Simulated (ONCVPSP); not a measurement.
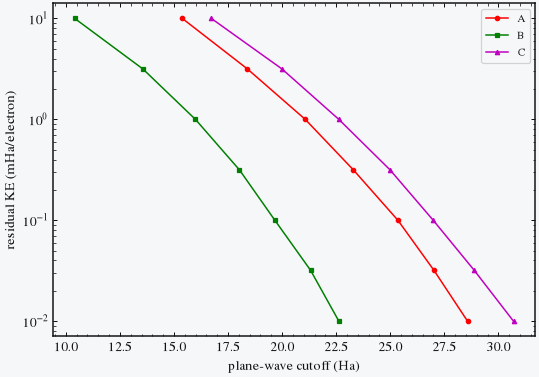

The residual kinetic energy of the 5p wave for 3 variants of one potential.

Base settings:

Input of ONCVPSP 4.0.1:

```
# ATOM AND REFERENCE CONFIGURATION
# atsym  z   nc   nv     iexc    psfile
  Ho 67.00    9    5        3      upf
#
#   n    l    f
    1    0    2.00
    2    0    2.00
    2    1    6.00
    3    0    2.00
    3    1    6.00
    3    2   10.00
    4    0    2.00
    4    1    6.00
    4    2   10.00
    4    3   11.00
    5    0    2.00
    5    1    6.00
    6    0    1.50
    6    1    0.50
#
# PSEUDOPOTENTIAL AND OPTIMIZATION
# lmax
    3
#
#   l,   rc,      ep,       ncon, nbas, qcut
    0    2.30    0.00    5    9    4.90
    1    2.05    0.00    4    9    8.00
    2    2.30    0.18    4    8    4.10
    3    0.80    0.00    3    8   22.60
#
# LOCAL POTENTIAL
# lloc, lpopt,  rc(5),   dvloc0
    4    5    0.75    2.00
#
# VANDERBILT-KLEINMAN-BYLANDER PROJECTORs
# l, nproj, debl
    0    2    1.00
    1    2    3.90
    2    2    0.30
    3    1    2.40
#
# MODEL CORE CHARGE
# icmod, fcfact, rcfact
    0    0.00    0.00
#
# LOG DERIVATIVE ANALYSIS
# epsh1, epsh2, depsh
   -3.00    5.00    0.02
#
# OUTPUT GRID
# rlmax, drl
    6.00    0.01
#
# TEST CONFIGURATIONS
# ncnf
    4
# nvcnf
#   n    l    f
    5
    4    3   11.00
    5    0    2.00
    5    1    6.00
    6    0    2.00
    6    1    0.00
#
    5
    4    3   11.00
    5    0    2.00
    5    1    6.00
    6    0    1.00
    6    1    0.00
#
    5
    4    3   11.00
    5    0    2.00
    5    1    6.00
    6    0    0.00
    6    1    0.00
#
    5
    4    3   11.00
    5    0    2.00
    5    1    6.00
    6    0    0.00
    6    1    1.00
#
```

Run as:
```bash
oncvpspnr.x < Ho.dat > Ho.out
```

Functional and relativity: LDA (Perdew-Zunger), non-relativistic.

In the d channel the program set the typed energies aside and used 0.050, 0.350 Ha.

**The variants differ in the radius of the p channel: 1.52 bohr, 1.70 bohr, 2.68 bohr. Which curve belongs to which value?**

A: 1.70 bohr; B: 2.68 bohr; C: 1.52 bohr.

Of the 4 potentials behind this page, the base run counted, 4 are unsound (ghost states, missed reference levels or an overlap that isn't positive definite).

Timing: 4 timed runs behind this took 4.5 to 4.6 s of wall time each, on one thread (processor not recorded).
